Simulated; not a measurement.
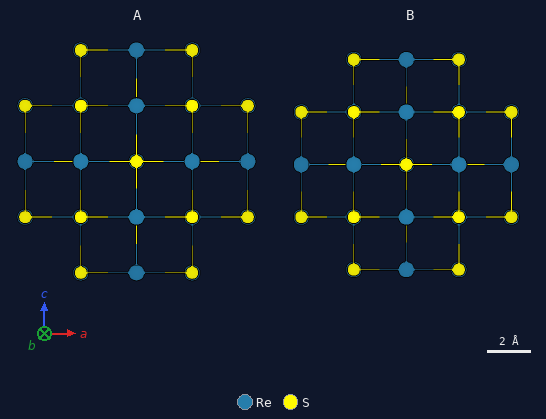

Two geometries of solid ReS (built on the rock salt_225 type) (coarse preliminary run), drawn at one scale. One is the start of a relaxation, the other its converged end. Style: ball-and-stick. Shown: the conventional cell (4 times the calculation's cell), along the b axis. Lengths and directions refer to the drawn axes.

Theory: DFT PBE, scalar-relativistic, plane waves, PAW. (plane-wave cutoff 420 eV; k-point mesh 6 × 6 × 6; occupations gaussian; smearing width 0.1 eV; collinear spin; cell and atoms relaxed; force threshold 0.04 eV/Å; at most 70 steps)

Which geometry has the lower energy?

Answer. Structure B is the relaxed one. Case: rock salt type (Fm-3m, No. 225). After 3 accepted moves (4 points after the start) the energy has fallen by 201 meV per atom. All forces vanish by symmetry, so only the cell relaxes. Pressure: −17.89 GPa at the start and 0.11 GPa at the end. The SCF was repeated once at an unchanged geometry on a basis and grid sized afresh for the cell, which shifted the energy by 1.0 meV per atom at most. The atoms keep their places relative to the cell (all moves are under 0.005 Å). The volume changes by −16.0 %, with a = b = c 5.239 → 4.944 Å (−5.6 %). Near-neighbour distances that change, for instance: Re–S 2.620 → 2.472 Å. The space group stays Fm-3m (No. 225).

Time and hardware: the PBE cell relaxation behind this (2 atoms in its input) took 14 s of wall time on one thread of Arm Neoverse N1, with a peak memory of 0.29 GiB. Launch command: `dft run input.yaml --threads 1 --pin off --max-ram 2560MiB --backend cpu --events-out ev --progress --plain --runs-dir out`. The host was shared, so the time is rough. The program was a development build.
